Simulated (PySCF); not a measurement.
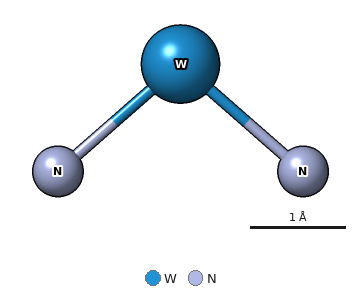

Fig. 1: The structure as given in the input (ball-and-stick view, seen on its broad side). Sticks mark near contacts.

**WN$_{2}$: frequency calculation**

WN$_{2}$, computed with UKS-based PBE0, W def2-TZVP with ECP60, N def2-TZVP; non-relativistic Hamiltonian with a scalar-relativistic core potential; density fitting (PySCF 2.14.0).

### Output
```
init E= -176.385712731727
  alpha nocc = 14  HOMO = -0.251939945566431  LUMO = -0.121189257391075
  beta  nocc = 14  HOMO = -0.28735448271307  LUMO = -0.121189257391075
  HOMO = -0.251939945566  LUMO = -0.121189257391  gap/eV = 3.55791
cycle= 1 E= -176.385712731726  delta_E= 7.39e-13  |g|= 2.09e-06  |ddm|= 1.85e-06
  alpha nocc = 14  HOMO = -0.251939722034455  LUMO = -0.121188928694279
  beta  nocc = 14  HOMO = -0.287355166702662  LUMO = -0.121188928694279
  HOMO = -0.251939722034  LUMO = -0.121188928694  gap/eV = 3.55791
Extra cycle  E= -176.385712731704  delta_E= 2.25e-11  |g|= 7.47e-06  |ddm|= 5.45e-06
converged SCF energy = -176.385712731704  <S^2> = 1.1412078  2S+1 = 2.3589895
```

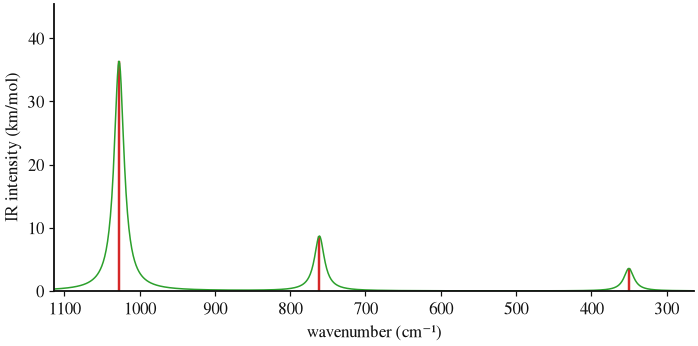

Fig. 2: Harmonic infrared spectrum, unscaled: sticks (degenerate modes added up, dark ones marked on the axis) with a Lorentzian envelope of 16 cm⁻¹ full width, scaled to the tallest stick. 3 modes from 350 to 1027 cm⁻¹, none imaginary. The strongest line is at 1027 cm⁻¹ (36 km/mol). All modes, in cm⁻¹ (km/mol): 350 (3.6), 761 (8.7), 1027 (36).

This output came from the following input.

### Input
```python
from pyscf import gto, scf, dft
mol = gto.M(atom='''
W     -0.000000    -0.149041    -0.000000
N      0.000000     0.981210     1.290084
N     -0.000000     0.981213    -1.290082''',
    basis={'W': 'def2-TZVP', 'N': 'def2-TZVP'},
    ecp={'W': 'def2-TZVP'},
    charge=0, spin=0)
mf = dft.UKS(mol, xc='PBE0')
mf.grids.atom_grid = (75, 302)
aux = {'W': 'def2-universal-JKFIT', 'N': 'def2-universal-JKFIT'}
mf = mf.density_fit(auxbasis=aux)
mf.conv_tol = 1e-09
mf.diis_space = 10
mf.max_cycle = 60
mf.verbose = 4
mf.kernel()
```

The script is an equivalent of the set-up of the self-consistent field. The run itself was carried out by a driver, which started from the orbitals of the step before it where there was one and computed the further properties.

Command:
```bash
OMP_NUM_THREADS=2 python axn.py task.json out
```

### Key numbers

| quantity | value |
| --- | --- |
| outcome | converged |
| total energy | −176.385713 hartree |
| ⟨S²⟩ | 1.141 |
| HOMO | −6.86 eV |
| LUMO | −3.30 eV |
| zero-point energy | 0.004871 hartree |
| dipole moment | 4.86 D |
| wavenumbers, lowest and highest | 350 and 1027 cm⁻¹ |
| hardware | 2 threads of Arm Neoverse N1, 24 GiB of memory available, shared host |
| wall time | 61 s (CPU time 1.9 min) |
| peak memory | 1.1 GiB |

Checks after the run noted: spin contamination. ⟨S²⟩ is 1.14 against 0.00 for a pure state: the solution is spin-contaminated.
